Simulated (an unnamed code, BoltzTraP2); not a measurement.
# KLuS2 (invented, CuAu-ordered zincblende type): deformation potentials from strained cells

Wanted: volume and shear deformation potentials of KLuS2 (invented, CuAu-ordered zincblende type), with elastic constants from the same runs. The cell was relaxed beforehand at this level; its volume lies 19.2 % under that of the starting entry.

Calculated with the unnamed code; DFT PBEsol, scalar-relativistic, plane waves, PAW.

**1. Set-up**

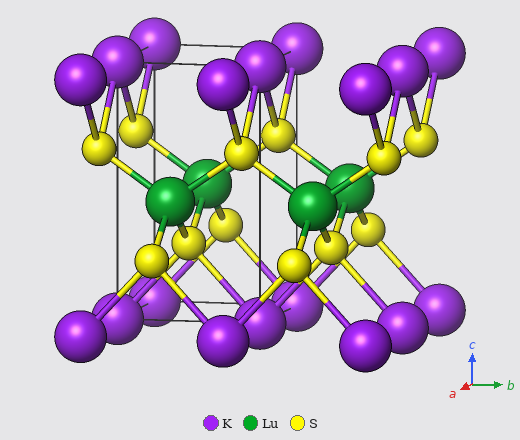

The starting structure, seen slightly off an axis (potassium purple, lutetium green, sulfur yellow). 2×2×1 cells are drawn. Some periodic images of atoms are drawn too.

**2. Tighter thresholds**

The runs that follow take small differences, which need a base closer to rest than an ordinary relaxation gives.

File input.yaml:

```yaml
crystal:
  lattice:
    - [4.1711429891, 0.0, 0.0]
    - [0.0, 4.1711429891, 0.0]
    - [0.0, 0.0, 7.3365618203]
  atoms:
    - { symbol: K, position: [0.0, 0.0, 0.0] }
    - { symbol: Lu, position: [0.5, 0.5, 0.5] }
    - { symbol: S, position: [0.0, 0.5, 0.3034168578] }
    - { symbol: S, position: [0.5, 0.0, 0.6965831422] }
kpoints:
  mp_grid: { grid: [6, 6, 4] }
hamiltonian:
  xc: pbesol
scf:
  occupations: { method: fixed }
output:
  forces: true
  stress: true
  eigenvalues: true
  write_density: true
  write_potential: true
  elf: true
  volumetric_format: npy
relax:
  adjacent_minimum: "off"
  f_tol: 0.001
  max_steps: 60
  cell: { stress_tol: 0.01 }
```

Command:

```
$ dft run input.yaml --threads 2 --pin off --max-ram 5120MiB --backend cpu --events-out ev --progress --plain --runs-dir out
```

Numbers of over 12 decimals in the logs are rounded to 6 here.

Log:

```text
Engine: dft, x86_64-unknown-linux-gnu
Pseudopotentials: kind: paw
Pseudopotential: K, paw, valence charge 9, recommended cutoff 420 eV (normal), K.paw
Pseudopotential: Lu, paw, valence charge 25, recommended cutoff 420 eV (normal), Lu.paw
Pseudopotential: S, paw, valence charge 6, recommended cutoff 420 eV (normal), S.paw
Functional definition: PBEsol
  exchange = pbesol_x
[...]
F+E_penalty+E_count = -17903.60245651 eV   max|allowed force component| = 8.140e-4 eV/Å   (the final SCF, on the basis selected at the relaxed cell)
  cell:  # Å, volume = 127.6805 Å³
    - [4.168852, 0, 0]
    - [0, 4.168852, 0.0]
    - [0, 0.0, 7.346690]
  atoms:
    - { symbol: K, position: [0, 0, 0] }
    - { symbol: Lu, position: [0.5, 0.5, 0.5] }
    - { symbol: S, position: [0, 0.5, 0.303482] }
    - { symbol: S, position: [0.5, 0, 0.696518] }
[key lines of the parts left out:]
SCF converged after 7 iterations
Free energy (F): -17903.602457 eV
Fermi energy:    3.908526 eV
P = ⅓ Tr σ = -0.0023 GPa (-0.023 kbar)
```

Wall time 21 s (2 threads of Intel Xeon Platinum 8488C (Sapphire Rapids), shared host); peak memory 0.5 GiB.

Step by step:

```csv
step,energy less that of the first step (eV),largest force component (eV/Å),pressure (GPa),volume (Å³)
1,0.0000,0.0044,0.01,127.64
2,0.0000,0.0002,0.01,127.67
3,0.0000,0.0008,0.00,127.68
4*,0.0000,0.0008,0.00,127.68
```

Relaxation steps marked * repeat the geometry before them on a plane-wave basis chosen anew for their cell, so energy and pressure can jump there.

The run keeps the 8 symmetry operations that it works with, so distortions that break them were not tested.

```csv
"conventional cell, symmetrised",before,after,change
a (Å),4.171,4.169,-0.1 %
b (Å),4.171,4.169,-0.1 %
c (Å),7.337,7.347,+0.1 %
volume (Å³/atom),31.91,31.92,+0.0 %
```

This step gave:

| Item | Value |
| --- | --- |
| free energy | -17903.6025 eV |
| pressure | -0.002285 GPa |
| energy per atom | -4475.9006 eV |
| volume per atom | 31.92 Å³ |
| VBM k | 0, 0, 0 |
| CBM k | 0, 0, 0 |
| gap on the ground-state mesh | 2.915 eV |
| direct gap on the ground-state mesh | 2.915 eV |

The cell grew by 0.0 % in volume.

**3. Curvature at the band edges**

Central differences along 13 directions give the curvature at each extremum. Two step lengths are used, which the caption names.

File input.yaml:

```yaml
crystal:
  lattice:
    - [4.1688519007, 0.0, 0.0]
    - [0.0, 4.1688519007, 0.0]
    - [0.0, 0.0, 7.3466902938]
  atoms:
    - { symbol: K, position: [0.0, 0.0, 0.0] }
    - { symbol: Lu, position: [0.5, 0.5, 0.5] }
    - { symbol: S, position: [0.0, 0.5, 0.303482107] }
    - { symbol: S, position: [0.5, 0.0, 0.696517893] }
kpoints:
  mp_grid: { grid: [6, 6, 4] }
hamiltonian:
  xc: pbesol
scf:
  occupations: { method: gaussian, width: 0.01 }
  n_extra_bands: 10
output:
  eigenvalues: true
  eigenstates:
    kpoints:
      - [0.0, 0.0, 0.0]
      - [0.005307947, 0.0, 0.0]
      - [0.0, 0.005307947, 0.0]
      - [0.0, 0.0, 0.009354097]
      - [0.003753285, 0.003753285, 0.0]
      - [0.003753285, -0.003753285, 0.0]
      - [0.003753285, 0.0, 0.006614345]
      - [0.003753285, 0.0, -0.006614345]
      [... 204 more points cut here ...]
checkpoint:
  read: start.run
  write: ck
  compress: false
  write_wavefunctions: false
  write_every: 100000
```

Log:

```text
Warning: checkpoint.read: basis.xc_grid differs: saved 2, current 1 (points along each axis for each point of the dense box; where the key is left out runs that use forces, runs that use the stress, dielectric runs by a finite field, finite-displacement phonons, runs of phonons.displacement_patterns under a GGA or a meta-GGA, phonons by method: dfpt, dielectric runs by the response, runs on support functions, runs on [...]
[...]
--- Band table (eV; the first three rows and the last of 30) ---
  k-point 0: bands = [... 19 lower, 2.6743, 2.6743, 3.9085, 3.9085, 6.8237, 7.7659, 8.0000, 8.8978, ... 6 higher]
  k-point 1: bands = [... 19 lower, 2.6826, 2.6826, 3.8932, 3.8932, 7.0497, 7.9012, 8.0768, 8.9015, ... 6 higher]
  k-point 2: bands = [... 19 lower, 2.6911, 2.6911, 3.8777, 3.8777, 7.3218, 7.8625, 8.4726, 8.8932, ... 6 higher]
  k-point 29: bands = [... 19 lower, 2.6449, 3.3071, 3.3071, 3.3313, 6.9971, 6.9971, 8.3890, 8.9083, ... 6 higher]
[key lines of the parts left out:]
SCF converged after 2 iterations
Free energy (F): -17903.602566 eV
Fermi energy:    5.366115 eV
```

It took 30 s on 2 threads; peak memory 0.73 GiB; 59 s of CPU time.

This step gave:

| Property | Result |
| --- | --- |
| free energy | -17903.6026 eV |
| gap | 2.915 eV |
| least direct gap at the extrema | 2.915 eV |

Principal masses from central differences at 0.008 and 0.03 1/Å; none where several bands meet, where no mass tensor could be fitted or where the gap at the point is too small for a parabola. Band extrema:

```csv
band,point,k1,k2,k3,valleys in the zone,degeneracy,E - E_VBM (eV),direct gap there (eV),m1 (m_e),m2 (m_e),m3 (m_e),DOS mass of one valley (m_e),conductivity mass (m_e),non-parabolicity (1/eV)
conduction,Γ,0,0,0,1,1,2.915,2.915,0.386,0.386,0.647,0.459,0.446,-
conduction,A,-0.5,-0.5,-0.5,1,2,3.089,3.666,-,-,-,-,-,-
valence,Γ,0,0,0,1,2,0,2.915,-,-,-,-,-,-
valence,M,-0.5,-0.5,0,1,1,-0.2594,3.359,0.97,6.15,6.15,3.32,2.21,-
```

The refined gap is 2.915 eV, within a few meV of the value on the ground-state mesh. Spin–orbit coupling is left out, and with these heavy atoms it can move the edges and change the masses.

**4. Strained cell: uniform, +0.5 %**

Uniform scaling of the cell gives the volume potentials and the stiffness against it.

The cell differs from the one that the last finished run ended in (a 4.169 → 4.190 Å, b 4.169 → 4.190 Å, c 7.347 → 7.383 Å).

File input.yaml:

```yaml
crystal:
  lattice:
    - [4.1896961602, 0.0, 0.0]
    - [0.0, 4.1896961602, 0.0]
    - [0.0, 0.0, 7.3834237453]
  atoms:
    - { symbol: K, position: [0.0, 0.0, 0.0] }
    - { symbol: Lu, position: [0.5, 0.5, 0.5] }
    - { symbol: S, position: [0.0, 0.5, 0.303482107] }
    - { symbol: S, position: [0.5, 0.0, 0.696517893] }
kpoints:
  mp_grid: { grid: [4, 4, 4] }
hamiltonian:
  xc: pbesol
scf:
  occupations: { method: gaussian, width: 0.01 }
  n_extra_bands: 8
output:
  forces: true
  stress: true
  eigenvalues: true
  eigenstates: { kpoints: [[0.0, 0.0, 0.0], [0.5, 0.5, 0.5], [0.0, 0.0, 0.0]] }
  write_potential: true
  volumetric_format: npy
relax:
  adjacent_minimum: "off"
  f_tol: 0.002
  max_steps: 30
```

Log:

```text
[...]
k-point 17: bands = [... 19 lower, 2.5316, 3.1932, 3.1932, 3.2371, 6.8834, 6.8834, 8.2443, 8.7322, ... 4 higher]
--- Relaxed structure (4 steps of the walk, 4 accepted, 0 SCFs on fresh bases) ---
  F+E_penalty+E_count = -17903.59760261 eV   max|allowed force component| = 3.524e-4 eV/Å
  atoms:
    - { symbol: K, position: [0, 0.0, 0.0] }
    - { symbol: Lu, position: [0.5, 0.5, 0.5] }
    - { symbol: S, position: [0, 0.5, 0.304878] }
    - { symbol: S, position: [0.5, 0.0, 0.695122] }
[key lines of the parts left out:]
SCF converged after 4 iterations
Free energy (F): -17903.597603 eV
Fermi energy:    5.225998 eV
P = ⅓ Tr σ = -0.4508 GPa (-4.508 kbar)
```

Wall time 15 s (2 threads); peak memory 0.47 GiB.

Relaxation path:

```csv
step,energy less that of the first step (eV),largest force component (eV/Å)
1,0.0000,0.0845
2,-0.0007,0.0336
3,-0.0009,0.0004
4,-0.0009,0.0004
```

Forces are held to the 8 operations that the run works with; a distortion that breaks them can't arise in this run.

The atoms that moved most (Å):

```csv
atom,dx,dy,dz,length
S4,0.000,0.000,-0.010,0.010
S3,0.000,0.000,0.010,0.010
```

The relaxed structure:

```xyz
4
Lattice="4.1897 0.0000 0.0000 0.0000 4.1897 0.0000 0.0000 0.0000 7.3834" Properties=species:S:1:pos:R:3 pbc="T T T"
K     0.0000    0.0000    0.0000
Lu    2.0948    2.0948    3.6917
S     0.0000    2.0948    2.2510
S     2.0948    0.0000    5.1324
```

A gap read on the k-mesh alone can miss the band edges.

From the run's Fermi level; bands 1 to 23 are filled. Levels at the listed points:

```csv
k1,k2,k3,band 21 (eV),band 22 (eV),band 23 (eV),band 24 (eV),band 25 (eV),band 26 (eV)
0,0,0,-2.668,-1.436,-1.436,1.436,2.444,2.649
0.5,0.5,0.5,-2.033,-2.033,-1.989,1.657,1.657,3.018
0,0,0,-2.668,-1.436,-1.436,1.436,2.444,2.649
```

The pressure is -0.45 GPa.

**5. Strained cell: uniform, -0.5 %**

The opposite sign, so that central differences cancel the even orders.

The cell differs from the one that the last finished run ended in (a 4.190 → 4.148 Å, b 4.190 → 4.148 Å, c 7.383 → 7.310 Å).

input.yaml, as its differences from that of step 4:

```diff
@@ -2,5 +2,5 @@
   lattice:
-    - [4.1896961602, 0.0, 0.0]
-    - [0.0, 4.1896961602, 0.0]
-    - [0.0, 0.0, 7.3834237453]
+    - [4.1480076412, 0.0, 0.0]
+    - [0.0, 4.1480076412, 0.0]
+    - [0.0, 0.0, 7.3099568423]
   atoms:
```

Log:

```text
[...]
Crystal: 4 atoms, lattice volume = 125.775 Å³
Basis set: ecut = 420 eV, 2433 PW (Γ), exchange–correlation on 60×60×100 points (8 copies of the dense FFT grid, shifted against one another)
Bands: 31, of which v1, the nominal top of the filled ones, is band 23 counted from 1 (22 counted from 0)
Symmetry: 8 space group operations
[...]
k-point 17: bands = [... 19 lower, 2.7633, 3.4264, 3.4264, 3.4310, 7.1147, 7.1147, 8.5380, 9.0901, ... 4 higher]
--- Relaxed structure (4 steps of the walk, 4 accepted, 0 SCFs on fresh bases) ---
  F+E_penalty+E_count = -17903.59745703 eV   max|allowed force component| = 2.570e-4 eV/Å
  atoms:
    - { symbol: K, position: [0, 0.0, 0.0] }
    - { symbol: Lu, position: [0.5, 0.5, 0.500000] }
    - { symbol: S, position: [0, 0.5, 0.302096] }
    - { symbol: S, position: [0.5, 0.0, 0.697904] }
[key lines of the parts left out:]
SCF converged after 4 iterations
Free energy (F): -17903.597457 eV
Fermi energy:    5.511442 eV
P = ⅓ Tr σ = 0.4888 GPa (4.888 kbar)
```

Elapsed: 17 s, on 2 threads; peak memory 0.47 GiB; 32 s of CPU time.

Relaxation path:

```csv
step,energy less that of the first step (eV),largest force component (eV/Å)
1,0.0000,0.0894
2,-0.0008,0.0344
3,-0.0009,0.0002
4,-0.0009,0.0003
```

The run keeps the 8 symmetry operations that it works with, so distortions that break them were not tested.

The atoms that moved most (Å):

```csv
atom,dx,dy,dz,length
S3,0.000,0.000,-0.010,0.010
S4,0.000,0.000,0.010,0.010
```

Final coordinates:

```xyz
4
Lattice="4.1480 0.0000 0.0000 0.0000 4.1480 0.0000 0.0000 0.0000 7.3100" Properties=species:S:1:pos:R:3 pbc="T T T"
K     0.0000    0.0000    0.0000
Lu    2.0740    2.0740    3.6550
S     0.0000    2.0740    2.2083
S     2.0740    0.0000    5.1016
```

From the run's Fermi level; bands 1 to 23 are filled. Levels at the listed points:

```csv
k1,k2,k3,band 21 (eV),band 22 (eV),band 23 (eV),band 24 (eV),band 25 (eV),band 26 (eV)
0,0,0,-2.715,-1.478,-1.478,1.478,2.354,2.617
0.5,0.5,0.5,-2.085,-2.085,-2.08,1.603,1.603,3.027
0,0,0,-2.715,-1.478,-1.478,1.478,2.354,2.617
```

The pressure is 0.49 GPa.

From the first step to the last the energy fell by 0.001 eV, and the largest move was 0.010 Å (S3 and 1 other atom alike).

**6. Strained cell: along x, +0.5 %**

A stretch along x gives the potentials and stresses for that axis.

The cell differs from the one that the last finished run ended in (a 4.148 → 4.190 Å, b 4.148 → 4.169 Å, c 7.310 → 7.347 Å).

input.yaml, as its differences from that of step 5:

```diff
@@ -2,5 +2,5 @@
   lattice:
-    - [4.1480076412, 0.0, 0.0]
-    - [0.0, 4.1480076412, 0.0]
-    - [0.0, 0.0, 7.3099568423]
+    - [4.1896961602, 0.0, 0.0]
+    - [0.0, 4.1688519007, 0.0]
+    - [0.0, 0.0, 7.3466902938]
   atoms:
```

Log:

```text
[...]
Crystal: 4 atoms, lattice volume = 128.319 Å³
Basis set: ecut = 420 eV, 2475 PW (Γ), exchange–correlation on 60×60×100 points (8 copies of the dense FFT grid, shifted against one another)
Bands: 31, of which v1, the nominal top of the filled ones, is band 23 counted from 1 (22 counted from 0)
Symmetry: 4 space group operations
[...]
k-point 26: bands = [... 19 lower, 2.6038, 3.2623, 3.2789, 3.3015, 6.9506, 6.9629, 8.3334, 8.8376, ... 4 higher]
--- Relaxed structure (5 steps of the walk, 5 accepted, 0 SCFs on fresh bases) ---
  F+E_penalty+E_count = -17903.59987950 eV   max|allowed force component| = 3.645e-4 eV/Å
  atoms:
    - { symbol: K, position: [0, 0, -0.00033547] }
    - { symbol: Lu, position: [0.500000, 0.5, 0.499603] }
    - { symbol: S, position: [0, 0.5, 0.304322] }
    - { symbol: S, position: [0.500000, 0, 0.696410] }
[key lines of the parts left out:]
SCF converged after 4 iterations
Free energy (F): -17903.599880 eV
Fermi energy:    5.324296 eV
P = ⅓ Tr σ = -0.1438 GPa (-1.438 kbar)
```

Wall time 26 s (2 threads); peak memory 0.49 GiB; 50 s of CPU time.

The steps of the relaxation:

```csv
step,energy less that of the first step (eV),largest force component (eV/Å)
1,0.0000,0.0671
2,-0.0002,0.0479
3,-0.0003,0.0022
4,-0.0003,0.0022
5,-0.0003,0.0004
```

Forces are held to the 4 operations that the run works with; a distortion that breaks them can't arise in this run.

The relaxed structure:

```cif
data_structure
_symmetry_space_group_name_H-M 'P 1'
_symmetry_Int_Tables_number 1
_cell_length_a 4.1897
_cell_length_b 4.1689
_cell_length_c 7.3467
_cell_angle_alpha 90.000
_cell_angle_beta 90.000
_cell_angle_gamma 90.000
_cell_volume 128.32
loop_
_atom_site_label
_atom_site_type_symbol
_atom_site_fract_x
_atom_site_fract_y
_atom_site_fract_z
_atom_site_occupancy
K1 K 0.00000 0.00000 0.99966 1
Lu2 Lu 0.50000 0.50000 0.49960 1
S3 S 0.00000 0.50000 0.30432 1
S4 S 0.50000 0.00000 0.69641 1
```

From the run's Fermi level; bands 1 to 23 are filled. Levels at the listed points:

```csv
k1,k2,k3,band 21 (eV),band 22 (eV),band 23 (eV),band 24 (eV),band 25 (eV),band 26 (eV)
0,0,0,-2.685,-1.476,-1.444,1.444,2.411,2.641
0.5,0.5,0.5,-2.062,-2.045,-2.023,1.626,1.639,3.009
0,0,0,-2.685,-1.476,-1.444,1.444,2.411,2.641
```

**7. Strained cell: along x, -0.5 %**

The same strain reversed: the difference of the two runs gives the linear term.

The cell differs from the one that the last finished run ended in (a 4.190 → 4.148 Å).

input.yaml, as its differences from that of step 6:

```diff
@@ -2,3 +2,3 @@
   lattice:
-    - [4.1896961602, 0.0, 0.0]
+    - [4.1480076412, 0.0, 0.0]
     - [0.0, 4.1688519007, 0.0]
```

Log:

```text
[...]
Crystal: 4 atoms, lattice volume = 127.042 Å³
Basis set: ecut = 420 eV, 2465 PW (Γ), exchange–correlation on 60×60×100 points (8 copies of the dense FFT grid, shifted against one another)
Bands: 31, of which v1, the nominal top of the filled ones, is band 23 counted from 1 (22 counted from 0)
Symmetry: 4 space group operations
[...]
k-point 26: bands = [... 19 lower, 2.6889, 3.3376, 3.3544, 3.3641, 7.0332, 7.0453, 8.4453, 8.9840, ... 4 higher]
--- Relaxed structure (5 steps of the walk, 5 accepted, 0 SCFs on fresh bases) ---
  F+E_penalty+E_count = -17903.59982618 eV   max|allowed force component| = 4.293e-5 eV/Å
  atoms:
    - { symbol: K, position: [0.0, 0.0, 0.000338133] }
    - { symbol: Lu, position: [0.5, 0.5, 0.500396] }
    - { symbol: S, position: [0.0, 0.5, 0.302621] }
    - { symbol: S, position: [0.5, 0.0, 0.696645] }
[key lines of the parts left out:]
SCF converged after 3 iterations
Free energy (F): -17903.599826 eV
Fermi energy:    5.426726 eV
P = ⅓ Tr σ = 0.1494 GPa (1.494 kbar)
```

It took 25 s on 2 threads; peak memory 0.47 GiB; 49 s of CPU time.

The steps of the relaxation:

```csv
step,energy less that of the first step (eV),largest force component (eV/Å)
1,0.0000,0.0710
2,-0.0002,0.0456
3,-0.0003,0.0020
4,-0.0003,0.0021
5,-0.0003,0.0000
```

The run keeps the 4 symmetry operations that it works with, so distortions that break them were not tested.

The relaxed structure:

```cif
data_structure
_symmetry_space_group_name_H-M 'P 1'
_symmetry_Int_Tables_number 1
_cell_length_a 4.1480
_cell_length_b 4.1689
_cell_length_c 7.3467
_cell_angle_alpha 90.000
_cell_angle_beta 90.000
_cell_angle_gamma 90.000
_cell_volume 127.04
loop_
_atom_site_label
_atom_site_type_symbol
_atom_site_fract_x
_atom_site_fract_y
_atom_site_fract_z
_atom_site_occupancy
K1 K 0.00000 0.00000 0.00034 1
Lu2 Lu 0.50000 0.50000 0.50040 1
S3 S 0.00000 0.50000 0.30262 1
S4 S 0.50000 0.00000 0.69665 1
```

From the run's Fermi level; bands 1 to 23 are filled. Levels at the listed points:

```csv
k1,k2,k3,band 21 (eV),band 22 (eV),band 23 (eV),band 24 (eV),band 25 (eV),band 26 (eV)
0,0,0,-2.697,-1.487,-1.454,1.454,2.371,2.61
0.5,0.5,0.5,-2.089,-2.072,-2.063,1.607,1.619,3.019
0,0,0,-2.697,-1.487,-1.454,1.454,2.371,2.61
```

First to last step the energy falls by 0.000 eV; the largest move, 0.006 Å, is that of S3.

(Part 1 of 2 ends here.)

[Launcher and loader lines and one remark on files are left out of these logs.]

[Logs are printed without paths, hosts, clocks, repeated set-up lines and the standing remarks that a program may print on its own settings, such as how far it seeks lower states.]

[Hosts, paths, dates, database ids (printed as entryN), source tags and the programs' standing remarks are cut or masked in the printed files.]
